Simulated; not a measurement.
# Dielectric response of CaO (110) films

Wanted: ε of rocksalt CaO (110) by finite fields on slabs, and the band edges against the vacuum where run.

Program: an electronic-structure code. Level of theory: plane-wave DFT, PBEsol, built-in PAW. Results are calculated unless marked as measured.

## 1. Set-up

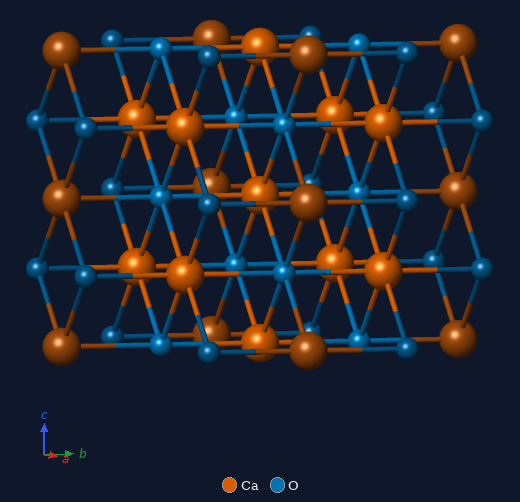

The starting structure, seen from the side, with the c axis up (calcium orange, oxygen blue). Some periodic images of atoms are drawn too.

The cell holds 10 atoms: 5 Ca and 5 O. Cell: a = 3.401 Å, b = 4.810 Å, c = 24.802 Å, α = 90.0°, β = 90.0°, γ = 90.0°. It derives from CaO (rocksalt CaO). Vacuum lies along c.

## 2. Relaxation, 10 atoms, units 5

The structure is relaxed first, because levels and dipoles at a surface follow the positions of the outer atoms.

Input file input.yaml:

```yaml
crystal:
  lattice:
    - [3.40118362, 0.0, 0.0]
    - [0.0, 4.81, 0.0]
    - [0.0, 0.0, 24.802367235]
  atoms:
    - { symbol: Ca, position: [0.5, 0.5, 0.3628685889] }
    - { symbol: O, position: [0.5, 0.0, 0.3628685889] }
    - { symbol: Ca, position: [0.0, 0.0, 0.4314342945] }
    - { symbol: O, position: [0.0, 0.5, 0.4314342945] }
    - { symbol: Ca, position: [0.5, 0.5, 0.5] }
    - { symbol: O, position: [0.5, 0.0, 0.5] }
    - { symbol: Ca, position: [0.0, 0.0, 0.5685657055] }
    - { symbol: O, position: [0.0, 0.5, 0.5685657055] }
    - { symbol: Ca, position: [0.5, 0.5, 0.6371314111] }
    - { symbol: O, position: [0.5, 0.0, 0.6371314111] }
kpoints:
  mp_grid: { grid: [8, 6, 1] }
hamiltonian:
  xc: pbesol
scf:
  occupations: { method: fixed }
  convergence: { dr2_threshold: 1.0e-09 }
efield:
  axis: 3
  dipole_correction: true
  ramp_position: 0.97
  ramp_width: 0.06
relax:
  f_tol: 0.003
  max_steps: 100
output:
  write_potential: true
  write_density: true
  volumetric_format: npy
```

Launch:

```bash
$ dft run input.yaml --threads 4 --pin off --max-ram 12288MiB --backend cpu --events-out ev --progress --plain --runs-dir out
```

Numbers of over 12 decimals in the logs are rounded to 6 here.

Log:

```text
Engine: dft, aarch64-unknown-linux-gnu
Pseudopotentials: kind: paw
Pseudopotential: Ca, paw, valence charge 10, recommended cutoff 420 eV (normal), Ca.paw
Pseudopotential: O, paw, valence charge 6, recommended cutoff 420 eV (normal), O.paw
Functional definition: PBEsol
  exchange = pbesol_x
  correlation = pbesol_c
Crystal: 10 atoms, lattice volume = 405.759 Å³
Basis set: ecut = 420 eV, 7901 PW (Γ), exchange–correlation on 48×72×360 points (8 copies of the dense FFT grid, shifted against one another)
Bands: 50, of which v1, the nominal top of the filled ones, is band 40 counted from 1 (39 counted from 0)
Symmetry: 4 space group operations
k-points: 20 of 48
Non-local potential: Ca, projectors of the file, l = 0: 3, l = 1: 2, l = 2: 2
Non-local potential: O, projectors of the file, l = 0: 2, l = 1: 2, l = 2: 1
PAW form: soft (Blöchl's): semilocal exchange-correlation on the pseudo side does not see the compensation charge
PAW frozen core: Ca, regenerated for the run's functional, and the local potential with it (the file was generated under x = pbe(κ = 0.804, μ = 0.219515), c = pbe(β = 0.066725))
PAW frozen core: O, regenerated for the run's functional, and the local potential with it (the file was generated under x = pbe(κ = 0.804, μ = 0.219515), c = pbe(β = 0.066725))
PAW one-centre angular grid: Ca, 110 points (default); XC on 64 Gauss nodes
PAW one-centre angular grid: O, 110 points (default); XC on 64 Gauss nodes
Initial density: superposition of atomic densities (neutral atoms: chi_scale 0, normalization atom), corrected by the library's trained network
Initial wavefunctions: pseudopotential atomic-orbital guess
Functional: x = pbesol(κ = 0.804, μ = 0.123457), c = pbesol(β = 0.046)
SCF iter   1: F=—  HF=-11786.854033 eV  |F-HF|=—  |Δ(HF+E_count)|=         —  Δρ=7.64e-3  dr2=2.13e-1  ethr=1.77e-3  p=0.000 e·Å  D=7.37e-14 V/Å  ΔV_dip=-0.00 eV  dr2_dipole=2.47e-9  V_vac-E_F(+/−)=3.61/3.61 eV  ⟨swp⟩=6.5  Hψ=4254  notcnv=0  defer=154
efield: sawtooth ramp at fractional position 0.9700 (set: `efield.ramp_position`, or a place that a band, a saddle search or an elastic batch's reference lends), width 0.0600; the density the first Hamiltonian is built on has a dipole p = 0.000 e·Å; the dipole correction subtracts the counter field D = 7.37e-14 V/Å, which shifts the + side's vacuum level by -0.00 eV against the − side's; the planar-averaged density in the ramp window peaks in size at 7.3e-6 e/Å³
preconditioner: auto → Resta (q_TF=auto, 2.081 Å⁻¹)  ε∞=1.9  [insulator: Δε(μ)=1.714 eV  Ē_g=15.969 eV  n_scr=56 (ndim 8)  ℏωp=15.4 eV  f_vac=0.605  ε∞_Penn≈1.9  vacuum switching on, ρ_ref=1.8e-2 e/Å³]
SCF iter   2: F=—  HF=-11786.826217 eV  |F-HF|=—  |Δ(HF+E_count)|=   2.78e-2  Δρ=4.68e-3  dr2=7.87e-2  ethr=2.66e-4  p=-0.000 e·Å  D=-1.36e-5 V/Å  ΔV_dip=0.00 eV  dr2_dipole=2.54e-9  V_vac-E_F(+/−)=3.74/3.74 eV  ⟨swp⟩=2.6  Hψ=1657  notcnv=0  defer=156
density mixer auto → msr1: gapped (density of states about μ 0.04 of a free-electron gas's, 56 screened modes)
SCF iter   3: F=—  HF=-11786.809637 eV  |F-HF|=—  |Δ(HF+E_count)|=   1.66e-2  Δρ=8.47e-4  dr2=2.86e-3  ethr=9.84e-5  p=-0.000 e·Å  D=-5.82e-6 V/Å  ΔV_dip=0.00 eV  dr2_dipole=2.75e-10  V_vac-E_F(+/−)=3.56/3.56 eV  ⟨swp⟩=2.0  Hψ=1393  notcnv=0  defer=158
SCF iter   4: F=—  HF=-11786.810314 eV  |F-HF|=—  |Δ(HF+E_count)|=   6.78e-4  Δρ=4.26e-4  dr2=6.97e-4  ethr=3.57e-6  p=0.000 e·Å  D=2.07e-6 V/Å  ΔV_dip=-0.00 eV  dr2_dipole=9.67e-11  V_vac-E_F(+/−)=3.51/3.51 eV  ⟨swp⟩=3.0  Hψ=1584  notcnv=0  defer=159
SCF iter   5: F=—  HF=-11786.810321 eV  |F-HF|=—  |Δ(HF+E_count)|=   7.22e-6  Δρ=1.60e-4  dr2=5.94e-5  ethr=8.72e-7  p=0.000 e·Å  D=8.95e-7 V/Å  ΔV_dip=-0.00 eV  dr2_dipole=1.45e-11  V_vac-E_F(+/−)=3.48/3.48 eV  ⟨swp⟩=2.0  Hψ=1350  notcnv=0  defer=159
SCF iter   6: F=—  HF=-11786.810357 eV  |F-HF|=—  |Δ(HF+E_count)|=   3.52e-5  Δρ=4.39e-5  dr2=6.97e-6  ethr=7.42e-8  p=-0.000 e·Å  D=-9.23e-7 V/Å  ΔV_dip=0.00 eV  dr2_dipole=1.23e-11  V_vac-E_F(+/−)=3.47/3.47 eV  ⟨swp⟩=2.0  Hψ=1338  notcnv=0  defer=157
SCF iter   7: F=—  HF=-11786.810436 eV  |F-HF|=—  |Δ(HF+E_count)|=   7.88e-5  Δρ=2.06e-5  dr2=1.59e-6  ethr=8.72e-9  p=0.000 e·Å  D=2.39e-7 V/Å  ΔV_dip=-0.00 eV  dr2_dipole=1.52e-12  V_vac-E_F(+/−)=3.47/3.47 eV  ⟨swp⟩=2.0  Hψ=1464  notcnv=0  defer=153
SCF iter   8: F=—  HF=-11786.810435 eV  |F-HF|=—  |Δ(HF+E_count)|=   1.85e-7  Δρ=5.16e-6  dr2=7.40e-8  ethr=1.99e-9  p=-0.000 e·Å  D=-2.51e-8 V/Å  ΔV_dip=0.00 eV  dr2_dipole=1.79e-14  V_vac-E_F(+/−)=3.47/3.47 eV  ⟨swp⟩=2.0  Hψ=1269  notcnv=0  defer=153
SCF iter   9: F=—  HF=-11786.810436 eV  |F-HF|=—  |Δ(HF+E_count)|=   1.88e-7  Δρ=2.24e-6  dr2=1.61e-8  ethr=9.25e-11  p=-0.000 e·Å  D=-2.59e-7 V/Å  ΔV_dip=0.00 eV  dr2_dipole=1.39e-12  V_vac-E_F(+/−)=3.47/3.47 eV  ⟨swp⟩=2.0  Hψ=1621  notcnv=0  defer=153
SCF iter  10: F=-11786.810436 eV  HF=-11786.810436 eV  |F-HF|=2.75e-10  |Δ(HF+E_count)|=   3.47e-9  Δρ=3.77e-7  dr2=4.59e-10  ethr=1.25e-12  p=0.000 e·Å  D=1.24e-7 V/Å  ΔV_dip=-0.00 eV  dr2_dipole=3.57e-13  V_vac-E_F(+/−)=3.47/3.47 eV  ⟨swp⟩=6.9  Hψ=6256  notcnv=0
SCF 1 converged in 10 iterations: F = -11786.810436 eV  dr2 = 4.59e-10
  greatest PAW one-centre occupation: 0.996 electrons in one spin orbital (limit 2), on the Ca atom at site 2 (counted from 0), in its partial waves of l = 0
relax step   1: F+E_penalty+E_count = -11786.81043552 eV  Δ(F+E_penalty+E_count) = +0.000e0 eV  max|allowed force component| = 9.006e-1 eV/Å  Δτ_max = 0.0000 Å  (10 SCF iters, accepted)
Initial density: handed on by an earlier stage of this run
Initial wavefunctions: those handed on with the density
iter 1 solved again at ethr=7.18e-4 eV; its pass at ethr=3.10e-3 eV (dr2=5.75e-1 eV) is discarded
SCF iter   1: F=—  HF=-11787.313723 eV  |F-HF|=—  |Δ(HF+E_count)|=         —  Δρ=8.80e-3  dr2=5.72e-1  ethr=7.18e-4  p=0.000 e·Å  D=1.24e-7 V/Å  ΔV_dip=-0.00 eV  dr2_dipole=1.03e-13  V_vac-E_F(+/−)=3.90/3.90 eV  ⟨swp⟩=1.2  Hψ=4216  notcnv=0  defer=120
efield: sawtooth ramp at fractional position 0.9700 (set: `efield.ramp_position`, or a place that a band, a saddle search or an elastic batch's reference lends), width 0.0600; the density the first Hamiltonian is built on has a dipole p = 0.000 e·Å; the dipole correction subtracts the counter field D = 1.24e-7 V/Å, which shifts the + side's vacuum level by -0.00 eV against the − side's; the planar-averaged density in the ramp window peaks in size at 3.1e-7 e/Å³
[...]
SCF 3 converged in 11 iterations: F = -11787.180466 eV  dr2 = 8.61e-11
relax step   3: F+E_penalty+E_count = -11787.18046591 eV  Δ(F+E_penalty+E_count) = -7.516e-3 eV  max|allowed force component| = 2.735e-1 eV/Å  Δτ_max = 0.0674 Å  (11 SCF iters, accepted)
[...]
relax step   4: F+E_penalty+E_count = -11787.19768458 eV  Δ(F+E_penalty+E_count) = -1.722e-2 eV  max|allowed force component| = 3.401e-2 eV/Å  Δτ_max = 0.0411 Å  (9 SCF iters, accepted)
[...]
relax step   5: F+E_penalty+E_count = -11787.19771136 eV  Δ(F+E_penalty+E_count) = -2.678e-5 eV  max|allowed force component| = 3.914e-2 eV/Å  Δτ_max = 0.0085 Å  (8 SCF iters, accepted)
SCF iter   1: F=—  HF=-11787.197799 eV  |F-HF|=—  |Δ(HF+E_count)|=         —  Δρ=1.51e-4  dr2=1.08e-4  ethr=1.54e-6  p=0.000 e·Å  D=4.50e-8 V/Å  ΔV_dip=-0.00 eV  dr2_dipole=5.31e-14  V_vac-E_F(+/−)=3.59/3.59 eV  ⟨swp⟩=3.0  Hψ=2045  notcnv=0  defer=160
efield: sawtooth ramp at fractional position 0.9700 (set: `efield.ramp_position`, or a place that a band, a saddle search or an elastic batch's reference lends), width 0.0600; the density the first Hamiltonian is built on has a dipole p = 0.000 e·Å; the dipole correction subtracts the counter field D = 4.50e-8 V/Å, which shifts the + side's vacuum level by -0.00 eV against the − side's; the planar-averaged density in the ramp window peaks in size at 8.7e-7 e/Å³
preconditioner: auto → Resta (q_TF=auto, 2.081 Å⁻¹)  ε∞=2.0  [insulator: Δε(μ)=2.156 eV  Ē_g=15.795 eV  n_scr=56 (ndim 8)  ℏωp=15.4 eV  f_vac=0.619  ε∞_Penn≈2.0  vacuum switching on, ρ_ref=1.8e-2 e/Å³]
SCF iter   2: F=—  HF=-11787.197780 eV  |F-HF|=—  |Δ(HF+E_count)|=   1.89e-5  Δρ=7.95e-5  dr2=2.65e-5  ethr=1.34e-7  p=-0.000 e·Å  D=-1.20e-8 V/Å  ΔV_dip=0.00 eV  dr2_dipole=2.53e-15  V_vac-E_F(+/−)=3.58/3.58 eV  ⟨swp⟩=2.0  Hψ=1477  notcnv=0  defer=155  κ⁻¹=1.0e0(r=1)
density mixer auto → broyden: gapped, where msr1 would fit the directions that read negative (density of states about μ 0.03 of a free-electron gas's, 56 screened modes)
SCF iter   3: F=—  HF=-11787.197773 eV  |F-HF|=—  |Δ(HF+E_count)|=   6.60e-6  Δρ=5.14e-5  dr2=9.70e-6  ethr=3.31e-8  p=-0.000 e·Å  D=-2.58e-8 V/Å  ΔV_dip=0.00 eV  dr2_dipole=3.33e-14  V_vac-E_F(+/−)=3.58/3.58 eV  ⟨swp⟩=2.0  Hψ=1297  notcnv=0  defer=69  κ⁻¹=1.3e-1(r=2)
SCF iter   4: F=—  HF=-11787.197772 eV  |F-HF|=—  |Δ(HF+E_count)|=   1.63e-6  Δρ=1.27e-5  dr2=4.82e-7  ethr=1.21e-8  p=0.000 e·Å  D=1.99e-8 V/Å  ΔV_dip=-0.00 eV  dr2_dipole=8.30e-15  V_vac-E_F(+/−)=3.58/3.58 eV  ⟨swp⟩=2.0  Hψ=1278  notcnv=0  defer=64  κ⁻¹=8.7e-3(r=3)
SCF iter   5: F=—  HF=-11787.197852 eV  |F-HF|=—  |Δ(HF+E_count)|=   8.03e-5  Δρ=5.17e-6  dr2=9.68e-8  ethr=6.03e-10  p=-0.000 e·Å  D=-4.52e-9 V/Å  ΔV_dip=0.00 eV  dr2_dipole=7.55e-15  V_vac-E_F(+/−)=3.58/3.58 eV  ⟨swp⟩=2.1  Hψ=1324  notcnv=0  defer=64  κ⁻¹=1.9e-3(r=4)
SCF iter   6: F=—  HF=-11787.197852 eV  |F-HF|=—  |Δ(HF+E_count)|=   1.65e-8  Δρ=1.95e-6  dr2=1.26e-8  ethr=1.21e-10  p=-0.000 e·Å  D=-2.80e-8 V/Å  ΔV_dip=0.00 eV  dr2_dipole=6.49e-15  V_vac-E_F(+/−)=3.58/3.58 eV  ⟨swp⟩=2.0  Hψ=1333  notcnv=0  defer=64  κ⁻¹=2.4e-4(r=5)
SCF iter   7: F=-11787.197852 eV  HF=-11787.197852 eV  |F-HF|=8.89e-10  |Δ(HF+E_count)|=   5.22e-9  Δρ=5.90e-7  dr2=7.84e-10  ethr=1.25e-12  p=-0.000 e·Å  D=-1.11e-8 V/Å  ΔV_dip=0.00 eV  dr2_dipole=2.12e-15  V_vac-E_F(+/−)=3.58/3.58 eV  ⟨swp⟩=6.2  Hψ=6396  notcnv=0
SCF 6 converged in 7 iterations: F = -11787.197852 eV  dr2 = 7.84e-10
relax step   6: F+E_penalty+E_count = -11787.19785200 eV  Δ(F+E_penalty+E_count) = -1.406e-4 eV  max|allowed force component| = 6.916e-5 eV/Å  Δτ_max = 0.0038 Å  (7 SCF iters, accepted)
NSCF: frozen V_eff on 20 k-points
the search or the solves at the SCF's close seem to have found levels that the self-consistency loop had missed (the run counts 2). By its estimate they hold under 1e-12 electrons; where the run keeps them, the occupations were computed again with them
WARN: The output density's exchange-correlation potential varies sharply where the density is thin. Do not read a vacuum level from v_tot or v_xc, or from such a field of the output density. On a cell that repeats whose density bears no net charge and no dipole along the vacuum's axis use v_es (v_loc + v_h of the components); under efield.dipole_correction with no amplitude use v_es + v_field, which holds any externa [...]
SCF converged after 7 iterations
Stability not checked: this state was not tested for a lower state beside it, because the mixer in use, unlike msr1, does not test its closes by its own steps (another_mixer; see scf.mixing.algorithm and scf.lower_state_search)
Free energy (F): -11787.197852 eV
Harris-Foulkes:  -11787.197852 eV  (|F-HF|=8.89e-10)
Internal energy: -11787.197852 eV  (E = F + TS)
E sigma→0 (E₀):  -11787.197852 eV
Fermi energy:    0.478044 eV
Dipole field:    D = 0.000000 V/Å  (p = 0.000000 e·Å, saw-weighted, corrected)
Work function:   Φ+ = 3.5791 eV   Φ− = 3.5791 eV
Levels:          The Fermi level and band energies are counted from a zero that moves with the ramp; work functions are not
--- Per-component energies (eV) ---
  E_band       = -1132.676758
  E_kinetic    = 2271.763363
  E_local      = -70595.941291  (includes V_loc(G=0)·N_el)
  E_nonlocal   = 564.359713
  E_hartree    = 34228.427753
  E_xc         = -1050.581453
  E_vxc        = -1328.640512  (∫ρ·V_xc dr)
  E_paw        = -4944.488821  (= ΣΔE_a)
  E_vpaw       = -501.084983  (= ΣTr[D̂ρ^β])
  E_aug_tail   = 0.012035  (compensation charges beyond the density's cutoff)
  E_efield     = 0.000000  (sawtooth field / dipole correction)
  E_vefield    = 0.000000  (∫n·V_field dr)
  E_ewald      = 27738.480438
  E_core_change = 0.770411  (= ΣΔE_core)
  E_smearing   = -0.000000  (= −TS)
  E_closure    = -0.000000  (closes the sum)
  Σ components = -11787.197852   (vs F -11787.197852, Δ=0.00e0)
--- Forces (eV/Å), atoms counted from 1 ---
  atom   1  Ca     0.00000000     0.00000000    -0.00001382
  atom   2  O      0.00000000     0.00000000     0.00001166
  atom   3  Ca     0.00000000     0.00000000     0.00000385
  atom   4  O      0.00000000     0.00000000     0.00006887
  atom   5  Ca     0.00000000     0.00000000     0.00000019
  atom   6  O      0.00000000     0.00000000    -0.00000012
  atom   7  Ca     0.00000000     0.00000000    -0.00000371
  atom   8  O      0.00000000     0.00000000    -0.00006917
  atom   9  Ca     0.00000000     0.00000000     0.00001389
  atom  10  O      0.00000000     0.00000000    -0.00001180
  max |Σ_I F_I| component: 1.72e-7 eV/Å
--- Band table (eV; the first three rows and the last of 20) ---
  k-point 0: bands = [... 36 lower, -0.0613, 0.1233, 0.2313, 0.4780, 2.6320, 2.8230, 3.5294, 4.0884, ... 6 higher]
  k-point 1: bands = [... 36 lower, -0.4269, 0.1127, 0.1965, 0.4387, 2.7998, 2.9511, 3.6042, 4.2673, ... 6 higher]
  k-point 2: bands = [... 36 lower, -0.5264, 0.0714, 0.1296, 0.3643, 3.1497, 3.2633, 3.7720, 4.7594, ... 6 higher]
  k-point 19: bands = [... 36 lower, -0.5903, -0.4986, -0.0988, -0.0964, 4.4431, 4.4515, 5.6829, 5.8204, ... 6 higher]
--- Relaxed structure (6 steps of the walk, 6 accepted, 0 SCFs on fresh bases) ---
  F+E_penalty+E_count = -11787.19785200 eV   max|allowed force component| = 6.916e-5 eV/Å
  atoms:
    - { symbol: Ca, position: [0.5, 0.5, 0.369228] }
    - { symbol: O, position: [0.5, 0.0, 0.370250] }
    - { symbol: Ca, position: [0.0, 0.0, 0.429974] }
    - { symbol: O, position: [0.0, 0.5, 0.429612] }
    - { symbol: Ca, position: [0.5, 0.5, 0.500000] }
    - { symbol: O, position: [0.5, 0.0, 0.500000] }
    - { symbol: Ca, position: [0.0, 0.0, 0.570026] }
    - { symbol: O, position: [0.0, 0.5, 0.570388] }
    - { symbol: Ca, position: [0.5, 0.5, 0.630772] }
    - { symbol: O, position: [0.5, 0.0, 0.629750] }
```

Run time: 56 s. Hardware: 4 threads of Arm Neoverse V1, shared host; peak memory 0.89 GiB; 3.6 min of CPU time.

Step by step:

```csv
step,energy less that of the first step (eV),largest force component (eV/Å)
1,0.0000,0.9006
2,-0.3625,0.2772
3,-0.3700,0.2735
4,-0.3872,0.0340
5,-0.3873,0.0391
6,-0.3874,0.0001
```

Forces are held to the 4 operations that the run works with; a distortion that breaks them can't arise in this run.

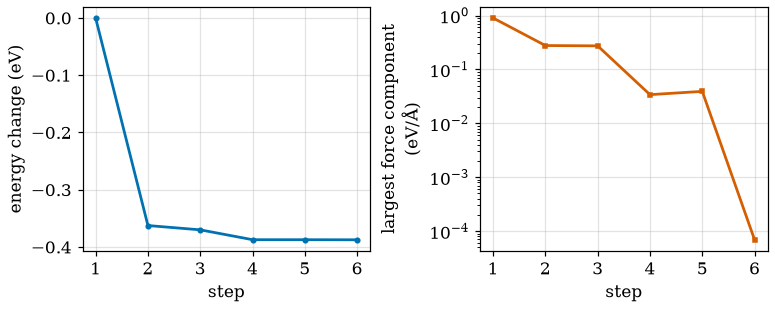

Energy and largest force along the relaxation.

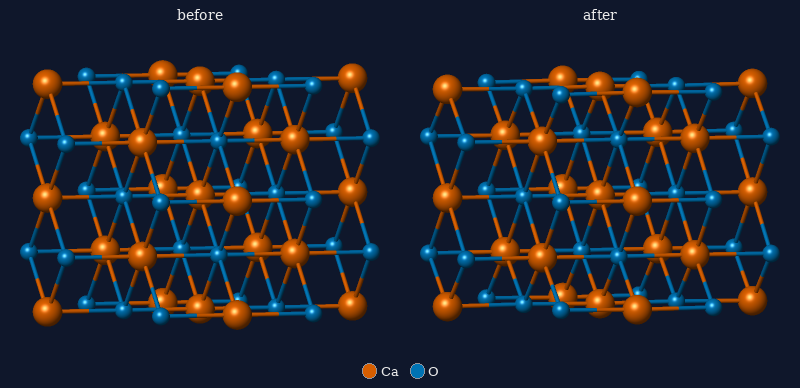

The structure before and after the relaxation, drawn at the same scale.

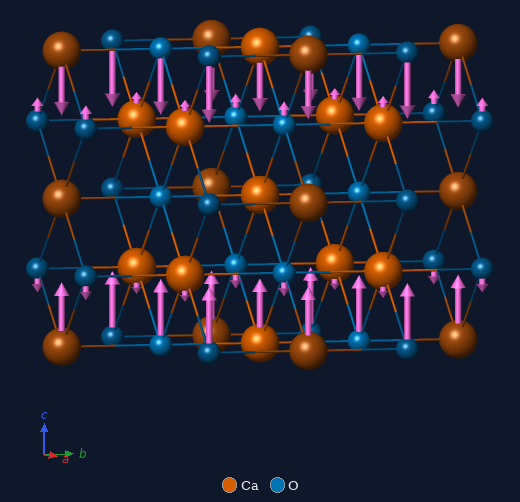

Displacements in the relaxation, exaggerated; the longest in the cell stands for 0.18 Å. Some periodic images of atoms are drawn too.

The atoms that moved most (Å):

```csv
atom,dx,dy,dz,length
O10,0.000,0.000,-0.183,0.183
O2,0.000,0.000,0.183,0.183
Ca9,0.000,0.000,-0.158,0.158
Ca1,0.000,0.000,0.158,0.158
O8,0.000,0.000,0.045,0.045
O4,0.000,0.000,-0.045,0.045
Ca3,0.000,0.000,-0.036,0.036
Ca7,0.000,0.000,0.036,0.036
```

Numbers from this step:

- gap on the k-mesh: 2.154 eV
- dipole along the normal: 7.27e-8 e·Å
- ionisation energy, upper face: 3.579 eV
- electron affinity, upper face: 1.425 eV

Running mean over 1.701 Å of the planar mean; the ramp of the sawtooth is left out. Electron's electrostatic potential energy less the highest filled level against z:

```csv
z (Å),electron's electrostatic potential energy less the highest filled level (eV)
4,3.58
5,3.58
6,3.56
7,3.44
8,1.49
9,-4.01
10,-5.72
11,-4.40
12,-4.35
13,-4.28
14,-4.55
15,-5.69
16,-3.36
17,2.36
18,3.49
19,3.57
20,3.58
21,3.58
```

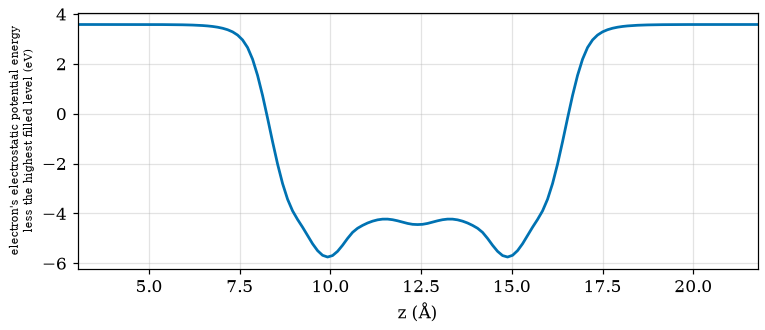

Electron's electrostatic potential energy less the highest filled level against z.

The relaxation took 6 steps and lowered the energy by 0.39 eV; the largest force on the free atoms ends at 6.9e-5 eV/Å.

The gap is 2.15 eV, with the valence edge 3.58 eV and the conduction edge 1.43 eV under the upper vacuum level.

(Continued in part 2 of 5.)

[Logs are printed without paths, hosts, clocks, repeated set-up lines and the standing remarks that a program may print on its own settings, such as how far it seeks lower states.]

[Hosts, paths, dates, database ids (printed as entryN), source tags and the programs' standing remarks are cut or masked in the printed files.]

[Maps of the electrostatic potential energy from the program leave out the sawtooth potential of an applied field or a dipole correction, so their vacuum need not be flat; planar profiles and work functions include it.]
